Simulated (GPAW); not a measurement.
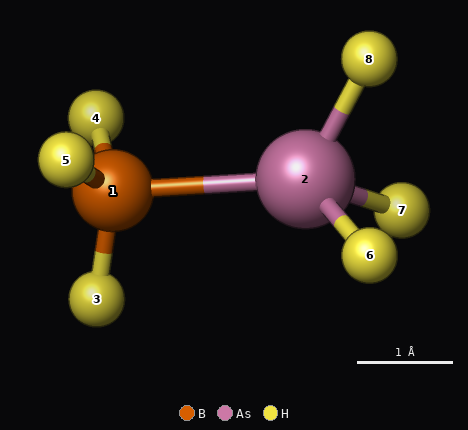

The structure (ball-and-stick view, seen at a tilt; atoms are numbered from 1 in the order of the input).

**BAsH6: property calculation**

BAsH6, SMILES [BH3-][AsH3+], computed with PBE/real-space grid, RKS, scalar-relativistic datasets (GPAW 26.7.0).

The geometry comes from this level: GFN2-xTB.

**The input (sp.py)**
```python
import numpy as np
from ase.io import read
from ase.units import Debye
from gpaw import GPAW

# Structure
atoms = read('mol.xyz')
atoms.center(vacuum=4.5)

# DFT calculator
calc = GPAW(mode='fd', maxiter=100, xc='PBE', h=0.25, symmetry='off', txt='mol.txt')
atoms.calc = calc

energy = atoms.get_potential_energy()
print(f'Energy = {energy:.5f} eV')
forces = atoms.get_forces()
print('Forces (eV/Ang)')
for symbol, f in zip(atoms.symbols, forces):
    print(f'{symbol:2} {f[0]:9.4f} {f[1]:9.4f} {f[2]:9.4f}')
dipole = atoms.get_dipole_moment() / Debye
print(f'Dipole: {np.linalg.norm(dipole):.3f} D')
homo, lumo = calc.get_homo_lumo()
print(f'HOMO: {homo:.3f} eV')
print(f'LUMO                    {lumo:.3f} eV')
print(f'Gap                     {lumo - homo:.3f} eV')
```

**File mol.xyz**
```
8

B     -0.651120     0.190150    -1.019600
As     0.447100    -0.128100     0.696730
H     -1.750870    -0.151250    -0.720840
H     -0.122300    -0.503640    -1.828500
H     -0.535120     1.357700    -1.218150
H      0.133120     0.545590     1.983950
H      0.576910    -1.470210     1.321860
H      1.902290     0.159770     0.784540
```

Launched with:
```bash
python sp.py > sp.log
```

**Output**
```
Energy = -30.75882 eV
Forces (eV/Ang)
B    -0.0212    0.0089    0.0155
As   -0.3221    0.0626   -0.4577
H    -0.3277    0.1299    0.1956
H     0.5983    0.0113   -0.1436
H     0.0918    0.4368    0.0244
H    -0.3055    0.2988    0.5338
H     0.1200   -0.7049    0.3467
H     0.7337   -0.1189   -0.6018
Dipole: 3.628 D
HOMO: -7.407 eV
LUMO                    -1.190 eV
Gap                     6.217 eV
```

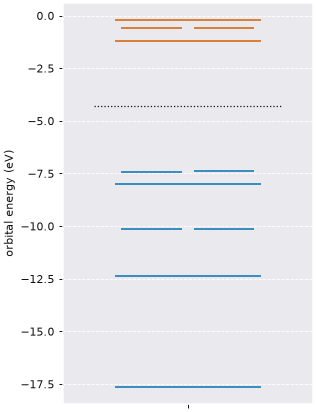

Orbital energies near the frontier; the dotted line parts filled from empty levels, and levels within 0.02 eV of each other stand side by side. Highest filled −7.41 eV, lowest empty −1.19 eV, 6.22 eV apart.

**Key numbers**

```csv
quantity,value
outcome,converged
energy relative to the program's reference atoms,−30.7588 eV
largest force,0.956 eV/Å
HOMO,−7.41 eV
LUMO,−1.19 eV
dipole moment,3.63 D
hardware,"1 thread of AMD EPYC (Zen 3), 189 GiB of memory available, shared host"
wall time,45 s
peak memory,0.36 GiB
```

**Notes**

On so coarse a grid the energy depends on the position of the molecule, which gives spurious forces.
